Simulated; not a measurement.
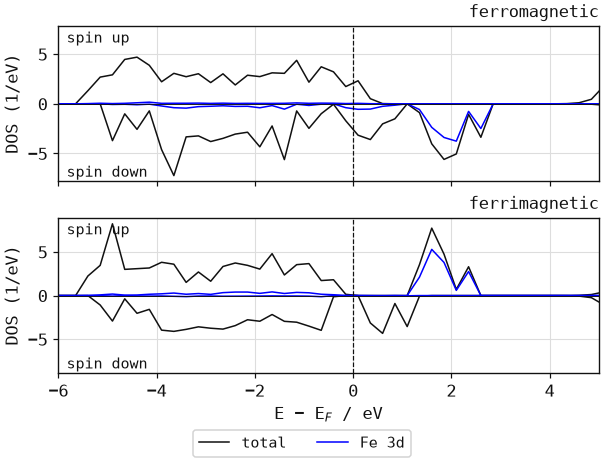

Spin-resolved densities of states of Li$_{2}$FeNiS$_{4}$, space group C2, 8 atoms in the cell, a structure borrowed from another compound, in two magnetic states on the same cell (spin down negative; each from its own Fermi level). Method: DFT with r2SCAN, PAW plane waves, Ueff = 3.94 eV on Fe d, spin-polarised, 4×4×4 k mesh, Fermi-Dirac smearing of 0.1 eV.

Question: How does the magnetic order change the electronic structure?

Answer: Ferromagnetic: net moment 6.7 μB, local moments 6.8 μB in all, metal; ferrimagnetic: net moment 2.0 μB, local moments 6.2 μB in all, gap 0.39 eV.

Question: Which of these states is lowest in energy?

Answer: The ferrimagnetic one; the ferromagnetic state lies 73 meV an atom higher. Other orders weren't compared here.

The structure was built from a prototype or by substitution, so it need not be a known phase.

Time and hardware: of two timed runs behind this (inputs of 8 atoms), the shorter needed 2.6 min of wall time and the longer 4.3 min, on one thread (processor not recorded). The program was a development build.
